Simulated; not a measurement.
# Phonons of ScZnSn in the AlB2 type

The plan: relax ScZnSn in the AlB2 type, check its phonons, and, if the lattice is stable, compute its Eliashberg function and ρ(T).

Method: DFT PBEsol, scalar-relativistic, plane waves, PAW; PAW set soft_1.

The structure was built from a prototype and need not be the compound's stable phase.

## (1) The structure

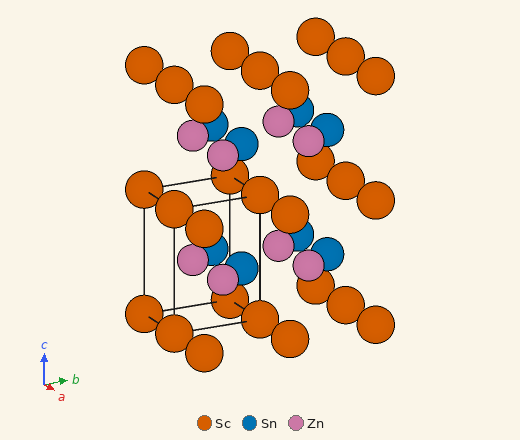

Start, viewed slightly off an axis; scandium orange, tin blue, zinc pink. 2×2×2 cells are drawn. Some periodic images of atoms are drawn too.

## (2) Relaxation

Lattice constant and positions set the bands and the force constants, so the cell is relaxed first.

File input.yaml:

```yaml
crystal:
  lattice:
    - [4.19556, 0.0, 0.0]
    - [-2.09778, 3.63346, 0.0]
    - [0.0, 0.0, 4.40534]
  atoms:
    - { symbol: Sc, position: [0.0, 0.0, 0.0] }
    - { symbol: Sn, position: [0.33333333, 0.66666667, 0.5] }
    - { symbol: Zn, position: [0.66666667, 0.33333333, 0.5] }
kpoints:
  mp_grid: { grid: [9, 9, 8] }
hamiltonian:
  xc: pbesol
  pseudopotentials: { kind: paw, paw: { folder: soft_1 }, xc_functional: pbe }
scf:
  occupations: { method: gaussian, width: 0.1 }
output:
  forces: true
  stress: true
  eigenvalues: true
relax:
  adjacent_minimum: "off"
  f_tol: 0.005
  max_steps: 80
  cell: { stress_tol: 0.05 }
```

The run is started by

```console
$ dft run input.yaml --threads 4 --pin off --max-ram 12288MiB --backend cpu --events-out ev --progress --plain --runs-dir out
```

Numbers of over 12 decimals in the logs are rounded to 6 here.

The log of the run:

```text
Engine: dft, aarch64-unknown-linux-gnu
Pseudopotentials: kind: paw
Pseudopotential: Sc, paw, valence charge 11, recommended cutoff 420 eV (normal), soft_1/Sc.paw
Pseudopotential: Sn, paw, valence charge 14, recommended cutoff 420 eV (normal), soft_1/Sn.paw
Pseudopotential: Zn, paw, valence charge 12, recommended cutoff 420 eV (normal), soft_1/Zn.paw
Functional definition: PBEsol
  exchange = pbesol_x
  correlation = pbesol_c
Crystal: 3 atoms, lattice volume = 67.157 Å³
Basis set: ecut = 420 eV, 1281 PW (Γ), exchange–correlation on 60×60×60 points (8 copies of the dense FFT grid, shifted against one another)
Bands: 23, of which v1, the nominal top of the filled ones, is band 19 counted from 1 (18 counted from 0)
Symmetry: 12 space group operations
Space group: P-6m2 (ITA 187), of the structure as read, at distance tolerance 4.1e-5 Å
k-points: 60 of 648 (time reversal used)
Non-local potential: Sc, projectors of the file, l = 0: 3, l = 1: 2, l = 2: 3, l = 3: 1
Non-local potential: Sn, projectors of the file, l = 0: 2, l = 1: 2, l = 2: 2, l = 3: 1
Non-local potential: Zn, projectors of the file, l = 0: 2, l = 1: 2, l = 2: 3, l = 3: 1
PAW form: soft (Blöchl's): semilocal exchange-correlation on the pseudo side does not see the compensation charge
PAW frozen core: Sc, regenerated for the run's functional, and the local potential with it (the file was generated under x = pbe(κ = 0.804, μ = 0.219515), c = pbe(β = 0.066725))
PAW frozen core: Sn, regenerated for the run's functional, and the local potential with it (the file was generated under x = pbe(κ = 0.804, μ = 0.219515), c = pbe(β = 0.066725))
PAW frozen core: Zn, regenerated for the run's functional, and the local potential with it (the file was generated under x = pbe(κ = 0.804, μ = 0.219515), c = pbe(β = 0.066725))
PAW one-centre angular grid: Sc, 590 points (default); XC on 64 Gauss nodes
PAW one-centre angular grid: Sn, 590 points (default); XC on 64 Gauss nodes
PAW one-centre angular grid: Zn, 590 points (default); XC on 64 Gauss nodes
Initial density: superposition of atomic densities (chi_scale 0.1, normalization cell, long waves kept (reshape's long-wave potential 0.00 eV rms))
Initial wavefunctions: pseudopotential atomic-orbital guess
Functional: x = pbesol(κ = 0.804, μ = 0.123457), c = pbesol(β = 0.046)
SCF iter   1: F=—  HF=-11343.199673 eV  |F-HF|=—  |Δ(HF+E_count)|=         —  Δρ=4.85e-2  dr2=1.77e0  ethr=3.10e-3  ⟨swp⟩=5.3  Hψ=6458  notcnv=0
preconditioner: auto → Kerker (q_TF=auto, 2.470 Å⁻¹)  [metal: Δε(μ)=0.028 eV  Ē_g=11.382 eV  σ=0.100 eV  W_gap=0.16  n_scr=20 (ndim 8)  ℏωp=24.4 eV  f_vac=0.000  D(μ)=1.54/eV (n_scr^D=8)]
SCF iter   2: F=—  HF=-11342.838248 eV  |F-HF|=—  |Δ(HF+E_count)|=   3.61e-1  Δρ=2.19e-2  dr2=1.89e-1  ethr=3.10e-3  ⟨swp⟩=2.2  Hψ=2680  notcnv=0  defer=10
SCF iter   3: F=—  HF=-11342.782398 eV  |F-HF|=—  |Δ(HF+E_count)|=   5.58e-2  Δρ=1.17e-2  dr2=9.44e-2  ethr=5.10e-4  ⟨swp⟩=2.0  Hψ=2662  notcnv=0  defer=12
SCF iter   4: F=—  HF=-11342.768535 eV  |F-HF|=—  |Δ(HF+E_count)|=   1.39e-2  Δρ=6.43e-3  dr2=2.14e-2  ethr=2.55e-4  ⟨swp⟩=2.0  Hψ=2150  notcnv=0  defer=12
SCF iter   5: F=—  HF=-11342.765010 eV  |F-HF|=—  |Δ(HF+E_count)|=   3.52e-3  Δρ=2.38e-3  dr2=2.40e-3  ethr=5.79e-5  ⟨swp⟩=2.9  Hψ=2943  notcnv=0  defer=11
SCF iter   6: F=—  HF=-11342.764691 eV  |F-HF|=—  |Δ(HF+E_count)|=   3.19e-4  Δρ=3.37e-4  dr2=8.66e-5  ethr=6.48e-6  ⟨swp⟩=2.2  Hψ=2070  notcnv=0  defer=11
SCF iter   7: F=—  HF=-11342.764665 eV  |F-HF|=—  |Δ(HF+E_count)|=   2.56e-5  Δρ=2.03e-4  dr2=2.57e-5  ethr=2.34e-7  ⟨swp⟩=2.4  Hψ=2258  notcnv=0  defer=11
SCF iter   8: F=—  HF=-11342.764665 eV  |F-HF|=—  |Δ(HF+E_count)|=   5.69e-7  Δρ=5.17e-5  dr2=4.00e-6  ethr=6.94e-8  ⟨swp⟩=2.8  Hψ=2081  notcnv=0  defer=11
SCF iter   9: F=—  HF=-11342.764664 eV  |F-HF|=—  |Δ(HF+E_count)|=   1.05e-6  Δρ=1.45e-5  dr2=3.19e-7  ethr=1.08e-8  ⟨swp⟩=2.4  Hψ=1904  notcnv=0  defer=11
SCF iter  10: F=-11342.764664 eV  HF=-11342.764664 eV  |F-HF|=5.97e-9  |Δ(HF+E_count)|=   9.44e-8  Δρ=3.70e-6  dr2=1.11e-8  ethr=2.70e-10  ⟨swp⟩=5.9  Hψ=5019  notcnv=0
SCF 1 converged in 10 iterations: F = -11342.764664 eV  dr2 = 1.11e-8
  greatest PAW one-centre occupation: 0.998 electrons in one spin orbital (limit 2), on the Sc atom at site 0 (counted from 0), in its partial waves of l = 0
relax step   1: F+E_penalty+E_count = -11342.76466351 eV  Δ(F+E_penalty+E_count) = +0.000e0 eV  max|allowed force component| = 1.264e-16 eV/Å  Δτ_max = 0.0000 Å  P = -1.013 GPa  Ω = 67.157 Å³  (10 SCF iters, dr2 threshold 1.00e-7 eV, accepted)
Crystal: 3 atoms, lattice volume = 65.584 Å³
Basis set: ecut = 420 eV, 1257 PW (Γ), exchange–correlation on 60×60×60 points (8 copies of the dense FFT grid, shifted against one another)
Initial density: handed on by an earlier stage of this run
Initial wavefunctions: those handed on with the density
iter 1 solved again at ethr=5.17e-5 eV; its pass at ethr=3.10e-3 eV (dr2=1.91e-2 eV) is discarded
SCF iter   1: F=—  HF=-11343.025133 eV  |F-HF|=—  |Δ(HF+E_count)|=         —  Δρ=3.66e-3  dr2=1.94e-2  ethr=5.17e-5  ⟨swp⟩=2.0  Hψ=8274  notcnv=0
preconditioner: auto → Kerker (q_TF=auto, 2.480 Å⁻¹)  [metal: Δε(μ)=0.038 eV  Ē_g=12.668 eV  σ=0.100 eV  W_gap=0.21  n_scr=20 (ndim 8)  ℏωp=24.7 eV  f_vac=0.000  D(μ)=1.18/eV (n_scr^D=8)]
SCF iter   2: F=—  HF=-11343.021767 eV  |F-HF|=—  |Δ(HF+E_count)|=   3.37e-3  Δρ=1.73e-3  dr2=3.38e-3  ethr=5.17e-5  ⟨swp⟩=1.9  Hψ=1512  notcnv=0
SCF iter   3: F=—  HF=-11343.021054 eV  |F-HF|=—  |Δ(HF+E_count)|=   7.13e-4  Δρ=8.25e-4  dr2=8.28e-4  ethr=9.13e-6  ⟨swp⟩=2.0  Hψ=1845  notcnv=0
SCF iter   4: F=—  HF=-11343.020888 eV  |F-HF|=—  |Δ(HF+E_count)|=   1.66e-4  Δρ=7.94e-4  dr2=1.98e-4  ethr=2.24e-6  ⟨swp⟩=2.0  Hψ=1948  notcnv=0
SCF iter   5: F=—  HF=-11343.020817 eV  |F-HF|=—  |Δ(HF+E_count)|=   7.09e-5  Δρ=1.83e-4  dr2=1.48e-5  ethr=5.34e-7  ⟨swp⟩=2.0  Hψ=1743  notcnv=0
SCF iter   6: F=—  HF=-11343.020817 eV  |F-HF|=—  |Δ(HF+E_count)|=   2.52e-7  Δρ=2.80e-5  dr2=6.30e-7  ethr=3.99e-8  ⟨swp⟩=2.0  Hψ=1949  notcnv=0
SCF iter   7: F=-11343.020817 eV  HF=-11343.020817 eV  |F-HF|=3.00e-8  |Δ(HF+E_count)|=   1.10e-7  Δρ=8.32e-6  dr2=4.97e-8  ethr=8.11e-10  ⟨swp⟩=6.9  Hψ=6702  notcnv=0
SCF 2 converged in 7 iterations: F = -11343.020817 eV  dr2 = 4.97e-8
relax step   2: F+E_penalty+E_count = -11343.02081677 eV  Δ(F+E_penalty+E_count) = -2.562e-1 eV  max|allowed force component| = 5.628e-17 eV/Å  Δτ_max = 0.0000 Å  P = -1.646 GPa  Ω = 65.584 Å³  energy of the carried Pulay correction = +2.078e-4 eV  (7 SCF iters, dr2 threshold 3.00e-7 eV, accepted)
[...]
SCF iter   7: F=-11343.169443 eV  HF=-11343.169443 eV  |F-HF|=6.19e-8  |Δ(HF+E_count)|=   1.88e-7  Δρ=6.59e-6  dr2=2.97e-8  ethr=8.11e-10  ⟨swp⟩=7.7  Hψ=7316  notcnv=0
SCF 3 converged in 7 iterations: F = -11343.169443 eV  dr2 = 2.97e-8
relax step   3: F+E_penalty+E_count = -11343.16944253 eV  Δ(F+E_penalty+E_count) = -1.486e-1 eV  max|allowed force component| = 1.241e-16 eV/Å  Δτ_max = 0.0000 Å  P = -0.748 GPa  Ω = 63.098 Å³  energy of the carried Pulay correction = +5.700e-4 eV  (7 SCF iters, dr2 threshold 3.00e-7 eV, accepted)
[... from here on, the SCF cycles and remarks between the steps are left out ...]
relax step   4: F+E_penalty+E_count = -11343.26835010 eV  Δ(F+E_penalty+E_count) = -9.891e-2 eV  max|allowed force component| = 1.223e-16 eV/Å  Δτ_max = 0.0000 Å  P = +0.468 GPa  Ω = 60.594 Å³  energy of the carried Pulay correction = +9.511e-4 eV  (7 SCF iters, dr2 threshold 3.00e-7 eV, accepted)
relax step   5: F+E_penalty+E_count = -11343.36536488 eV  Δ(F+E_penalty+E_count) = -9.701e-2 eV  max|allowed force component| = 8.866e-17 eV/Å  Δτ_max = 0.0000 Å  P = +1.326 GPa  Ω = 58.542 Å³  energy of the carried Pulay correction = +1.270e-3 eV  (8 SCF iters, dr2 threshold 3.00e-7 eV, accepted)
relax step   6: F+E_penalty+E_count = -11343.45713936 eV  Δ(F+E_penalty+E_count) = -9.177e-2 eV  max|allowed force component| = 1.419e-16 eV/Å  Δτ_max = 0.0000 Å  P = +0.940 GPa  Ω = 57.579 Å³  energy of the carried Pulay correction = +1.404e-3 eV  (7 SCF iters, dr2 threshold 3.00e-7 eV, accepted)
relax step   7: F+E_penalty+E_count = -11343.40264695 eV  Δ(F+E_penalty+E_count) = +5.449e-2 eV  max|allowed force component| = 2.988e-17 eV/Å  Δτ_max = 0.0000 Å  P = +1.896 GPa  Ω = 56.701 Å³  energy of the carried Pulay correction = +1.524e-3 eV  (6 SCF iters, dr2 threshold 3.00e-7 eV, rejected (line search))
relax step   8: F+E_penalty+E_count = -11343.46246644 eV  Δ(F+E_penalty+E_count) = -5.327e-3 eV  max|allowed force component| = 3.392e-17 eV/Å  Δτ_max = 0.0000 Å  P = -1.135 GPa  Ω = 58.762 Å³  energy of the carried Pulay correction = +1.183e-3 eV  (11 SCF iters, accepted)
relax step   9: F+E_penalty+E_count = -11343.46734455 eV  Δ(F+E_penalty+E_count) = -4.878e-3 eV  max|allowed force component| = 4.934e-17 eV/Å  Δτ_max = 0.0000 Å  P = -0.126 GPa  Ω = 58.086 Å³  energy of the carried Pulay correction = +1.304e-3 eV  (6 SCF iters, dr2 threshold 3.00e-7 eV, accepted)
relax step  10: F+E_penalty+E_count = -11343.46742976 eV  Δ(F+E_penalty+E_count) = -8.521e-5 eV  max|allowed force component| = 1.850e-17 eV/Å  Δτ_max = 0.0000 Å  P = +0.005 GPa  Ω = 58.007 Å³  energy of the carried Pulay correction = +1.319e-3 eV  (5 SCF iters, dr2 threshold 9.27e-8 eV, accepted)
Basis set: ecut = 420 eV, 1157 PW (Γ), exchange–correlation on 64×64×48 points (8 copies of the dense FFT grid, shifted against one another)
Initial wavefunctions: pseudopotential atomic-orbital guess (no wavefunctions were taken with the density)
iter 1 solved again at ethr=2.21e-7 eV; its pass at ethr=3.10e-3 eV (dr2=8.18e-5 eV) is discarded
SCF iter   1: F=—  HF=-11343.467025 eV  |F-HF|=—  |Δ(HF+E_count)|=         —  Δρ=8.45e-4  dr2=1.51e-5  ethr=2.21e-7  ⟨swp⟩=3.3  Hψ=10338  notcnv=0
preconditioner: auto → Kerker (q_TF=auto, 2.531 Å⁻¹)  [metal: Δε(μ)=0.054 eV  Ē_g=16.114 eV  σ=0.100 eV  W_gap=0.30  n_scr=20 (ndim 8)  ℏωp=28.8 eV  f_vac=0.000  D(μ)=1.53/eV (n_scr^D=8)]
SCF iter   2: F=—  HF=-11343.467118 eV  |F-HF|=—  |Δ(HF+E_count)|=   9.30e-5  Δρ=4.74e-4  dr2=1.48e-5  ethr=4.08e-8  ⟨swp⟩=2.0  Hψ=1741  notcnv=0
SCF iter   3: F=—  HF=-11343.467145 eV  |F-HF|=—  |Δ(HF+E_count)|=   2.74e-5  Δρ=1.18e-4  dr2=4.15e-7  ethr=4.01e-8  ⟨swp⟩=2.0  Hψ=1729  notcnv=0
SCF iter   4: F=—  HF=-11343.467147 eV  |F-HF|=—  |Δ(HF+E_count)|=   1.97e-6  Δρ=1.58e-5  dr2=2.39e-8  ethr=1.12e-9  ⟨swp⟩=2.0  Hψ=1954  notcnv=0
SCF iter   5: F=—  HF=-11343.467148 eV  |F-HF|=—  |Δ(HF+E_count)|=   1.46e-7  Δρ=7.97e-6  dr2=1.30e-8  ethr=6.46e-11  ⟨swp⟩=2.0  Hψ=1953  notcnv=0
SCF iter   6: F=—  HF=-11343.467148 eV  |F-HF|=—  |Δ(HF+E_count)|=   7.76e-9  Δρ=2.49e-6  dr2=1.97e-9  ethr=3.51e-11  ⟨swp⟩=2.0  Hψ=2181  notcnv=0
SCF iter   7: F=—  HF=-11343.467148 eV  |F-HF|=—  |Δ(HF+E_count)|=  3.02e-10  Δρ=2.12e-7  dr2=3.93e-11  ethr=5.33e-12  ⟨swp⟩=2.0  Hψ=2252  notcnv=0
SCF iter   8: F=-11343.467148 eV  HF=-11343.467148 eV  |F-HF|=1.82e-12  |Δ(HF+E_count)|=  1.64e-11  Δρ=4.79e-8  dr2=2.78e-12  ethr=1.00e-12  ⟨swp⟩=6.0  Hψ=6048  notcnv=0
SCF 11 converged in 8 iterations: F = -11343.467148 eV  dr2 = 2.78e-12
relax step  11: F+E_penalty+E_count = -11343.46714758 eV  Δ(F+E_penalty+E_count) = +2.822e-4 eV  max|allowed force component| = 2.718e-17 eV/Å  Δτ_max = 0.0000 Å  P = +0.013 GPa  Ω = 58.007 Å³  stress off target by 3.21e-2 GPa  SCF on the basis re-selected at this cell (its energy is not comparable with the rows above)  (8 SCF iters)
basis re-selected at this cell: Δ(F+E_penalty+E_count) = +2.822e-4 eV, ΔP = +0.008 GPa vs the last step (what re-selecting the basis moved, of the pressure what is left beyond the Pulay correction that the steps carried, after the strain that the cell walked since its last selection, with what the two solves' SCF thresholds leave and, on support functions, any second-order correction that the steps lacked; it is no measure of the basis error at this ecutwfc). The dense FFT grid was sized anew with the basis: this SCF ran on 32×32×24 points, the steps before it on 30×30×30, so part of this shift can come from that change (see relax.cell in the input reference). [rest of the remark cut]
SCF converged after 8 iterations
Free energy (F): -11343.467148 eV
Harris-Foulkes:  -11343.467148 eV  (|F-HF|=1.82e-12)
Internal energy: -11343.459508 eV  (E = F + TS)
E sigma→0 (E₀):  -11343.463328 eV
Entropy (-TS):   -0.007640 eV (-2.547 meV/atom)
Fermi energy:    12.363938 eV
--- Per-component energies (eV) ---
  E_band       = -139.863278
  E_kinetic    = 527.859250
  E_local      = -3474.421968  (includes V_loc(G=0)·N_el)
  E_nonlocal   = 1108.312671
  E_hartree    = 1426.464508
  E_xc         = -289.925903
  E_vxc        = -240.086573  (∫ρ·V_xc dr)
  E_paw        = -7121.975575  (= ΣΔE_a)
  E_vpaw       = -914.455770  (= ΣTr[D̂ρ^β])
  E_aug_tail   = 0.000089  (compensation charges beyond the density's cutoff)
  E_ewald      = -3520.983800
  E_core_change = 1.211221  (= ΣΔE_core)
  E_smearing   = -0.007640  (= −TS)
  E_closure    = 0.000000  (closes the sum)
  Σ components = -11343.467148   (vs F -11343.467148, Δ=0.00e0)
--- Forces (eV/Å), atoms counted from 1 ---
  atom   1  Sc    -0.00000000     0.00000000     0.00000000
  atom   2  Sn    -0.00000000     0.00000000    -0.00000000
  atom   3  Zn     0.00000000     0.00000000     0.00000000
  max |Σ_I F_I| component: 2.95e-17 eV/Å
--- Stress (GPa, compression-positive) ---
        0.032144      -0.000000       0.000000
       -0.000000       0.032144       0.000000
        0.000000       0.000000      -0.024844
  P = ⅓ Tr σ = 0.0131 GPa (0.131 kbar)
--- Band table (eV; the first three rows and the last of 60) ---
  k-point 0: bands = [... 15 lower, 10.0368, 10.0368, 11.5989, 12.2073, 14.3293, 14.3293, 14.6220, 14.6220]
  k-point 1: bands = [... 15 lower, 10.2587, 10.2587, 11.6974, 12.1538, 13.4909, 13.4909, 14.3127, 15.6258]
  k-point 2: bands = [... 15 lower, 10.3345, 10.8932, 10.8932, 12.5464, 12.7504, 12.7504, 14.2243, 15.7377]
  k-point 59: bands = [... 15 lower, 7.6010, 8.9975, 9.6444, 10.8581, 13.5651, 14.4281, 14.6837, 14.8608]
--- Relaxed structure (10 steps of the walk, 9 accepted, 1 SCFs on fresh bases) ---
  F+E_penalty+E_count = -11343.46714758 eV   max|allowed force component| = 2.718e-17 eV/Å   (the final SCF, on the basis selected at the relaxed cell)
  cell:  # Å, volume = 58.0069 Å³
    - [4.517713, 0, 1.3838640356591217e-17]
    - [-2.258856, 3.912454, -6.9193201782956086e-18]
    - [1.453058205673351e-17, 0, 3.281799]
  atoms:
    - { symbol: Sc, position: [0, 0, 0] }
    - { symbol: Sn, position: [0.333333, 0.666667, 0.500000] }
    - { symbol: Zn, position: [0.666667, 0.333333, 0.500000] }
```

Elapsed: 30 s, on 4 threads of Arm Neoverse V2, shared host; peak memory 0.49 GiB.

The steps of the relaxation:

```
step  energy less that of the first step (eV)  largest force component (eV/Å)  pressure (GPa)  volume (Å³)
   1                                   0.0000                          0.0000           -1.01        67.16
   2                                  -0.2562                          0.0000           -1.65        65.58
   3                                  -0.4048                          0.0000           -0.75        63.10
   4                                  -0.5037                          0.0000            0.47        60.59
   5                                  -0.6007                          0.0000            1.33        58.54
   6                                  -0.6925                          0.0000            0.94        57.58
   7                                  -0.6380                          0.0000            1.90        56.70
   8                                  -0.6978                          0.0000           -1.14        58.76
   9                                  -0.7027                          0.0000           -0.13        58.09
  10                                  -0.7028                          0.0000            0.01        58.01
 11*                                  -0.7025                          0.0000            0.01        58.01
```

Relaxation steps marked * repeat the geometry before them on a plane-wave basis chosen anew for their cell, so energy and pressure can jump there. Relaxation step 7 was tried and not accepted.

Forces are held to the 12 operations that the run works with; a distortion that breaks them can't arise in this run.

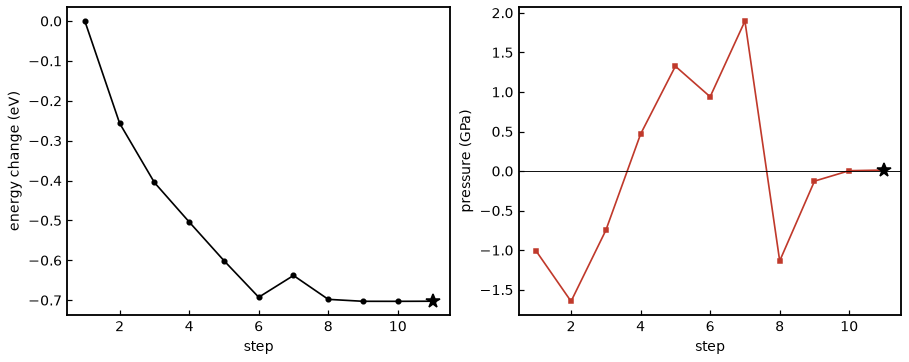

Energy and pressure along the relaxation. Stars mark steps on a basis chosen anew.

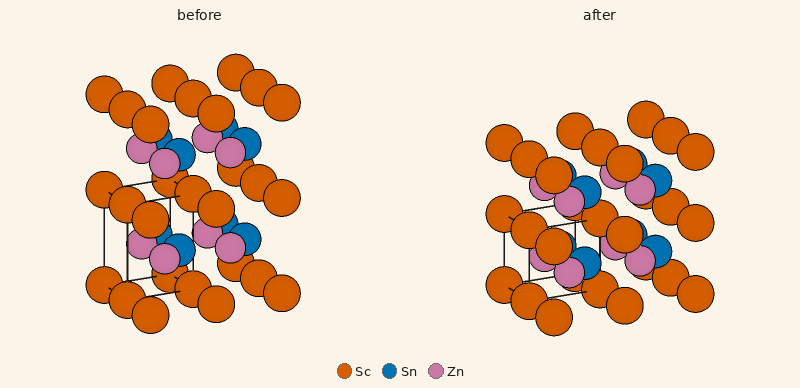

The structure before and after the relaxation, drawn at the same scale.

```
     cell as run  before  after   change
           a (Å)   4.196  4.518   +7.7 %
           b (Å)   4.196  4.518   +7.7 %
           c (Å)   4.405  3.282  -25.5 %
volume (Å³/atom)   22.39  19.34  -13.6 %
```

The relaxed structure:

```
Sc Sn Zn
1.0
     4.51771    0.00000    0.00000
    -2.25886    3.91245    0.00000
     0.00000    0.00000    3.28180
Sc Sn Zn
1 1 1
Cartesian
  0.0000 0.0000 0.0000
  0.0000 2.6083 1.6409
  2.2589 1.3042 1.6409
```

Numbers from this step:

* pressure: 0.01315 GPa
* volume per atom: 19.34 Å³/atom
* metallic on mesh: yes
* gap on the k-mesh: 0 eV

The largest force is now zero by symmetry and the largest stress component 0.032 GPa.

## (3) Relaxation

The relaxation is repeated from the new cell as a check.

input.yaml, the sections that differ from step 2:

```yaml
crystal:
  lattice:
    - [4.517712986, 0.0, 0.0]
    - [-2.258856493, 3.9124542129, 0.0]
    - [0.0, 0.0, 3.2817991166]
  atoms:
    - { symbol: Sc, position: [0.0, 0.0, 0.0] }
    - { symbol: Sn, position: [0.3333333333, 0.6666666667, 0.5] }
    - { symbol: Zn, position: [0.6666666667, 0.3333333333, 0.5] }
kpoints:
  mp_grid: { grid: [9, 9, 10] }
# hamiltonian, scf, output, relax: as in step 2
```

The log of the run:

```text
[the first part of the log is left out]
  E_paw        = -7121.953557  (= ΣΔE_a)
  E_vpaw       = -914.445381  (= ΣTr[D̂ρ^β])
  E_aug_tail   = 0.000088  (compensation charges beyond the density's cutoff)
  E_ewald      = -3511.123464
  E_core_change = 1.211221  (= ΣΔE_core)
  E_smearing   = -0.005414  (= −TS)
  E_closure    = -0.000000  (closes the sum)
  Σ components = -11343.461179   (vs F -11343.461179, Δ=0.00e0)
[...]
--- Stress (GPa, compression-positive) ---
       -0.009774      -0.000000      -0.000000
        0.000000      -0.009774       0.000000
       -0.000000       0.000000       0.005998
  P = ⅓ Tr σ = -0.0045 GPa (-0.045 kbar)
--- Band table (eV; the first three rows and the last of 72) ---
[...]
--- Relaxed structure (4 steps of the walk, 4 accepted, 1 SCFs on fresh bases) ---
[...]
cell:  # Å, volume = 58.2395 Å³
    - [4.489575, 0, 0]
    - [-2.244787, 3.888086, 7.533061113157286e-19]
    - [0, 6.318794281347791e-19, 3.336388]
  atoms:
    - { symbol: Sc, position: [0, 0, 0] }
    - { symbol: Sn, position: [0.333333, 0.666667, 0.5] }
    - { symbol: Zn, position: [0.666667, 0.333333, 0.5] }
```

Wall time 13 s (4 threads); peak memory 0.48 GiB; 50 s of CPU time.

Step by step:

```
step  energy less that of the first step (eV)  largest force component (eV/Å)  pressure (GPa)  volume (Å³)
   1                                   0.0000                          0.0000            0.10        58.01
   2                                  -0.0047                          0.0000           -0.60        58.69
   3                                  -0.0056                          0.0000            0.16        58.14
   4                                  -0.0057                          0.0000            0.00        58.24
   5                                  -0.0057                          0.0000            0.00        58.24
```

The log counts 1 steps on a newly chosen plane-wave basis, not all of them marked here; energy and pressure can jump at such steps.

```
conventional cell, symmetrised  before  after  change
                         a (Å)   4.518  4.490  -0.6 %
                         b (Å)   4.518  4.490  -0.6 %
                         c (Å)   3.282  3.336  +1.7 %
              volume (Å³/atom)   19.34  19.41  +0.4 %
```

Final coordinates:

```xyz
3
Lattice="4.4896 0.0000 0.0000 -2.2448 3.8881 0.0000 0.0000 0.0000 3.3364" Properties=species:S:1:pos:R:3 pbc="T T T"
Sc    0.0000    0.0000    0.0000
Sn    0.0000    2.5921    1.6682
Zn    2.2448    1.2960    1.6682
```

Numbers from this step:

```
pressure        : -0.004517 GPa
volume per atom : 19.41 Å³/atom
```

The largest force is now zero by symmetry and the largest stress component 0.0098 GPa.

[end of part 1 of 3]

[Logs are printed without paths, hosts, clocks, repeated set-up lines and the standing remarks that a program may print on its own settings, such as how far it seeks lower states.]

[Hosts, paths, dates, database ids (printed as entryN), source tags and the programs' standing remarks are cut or masked in the printed files.]
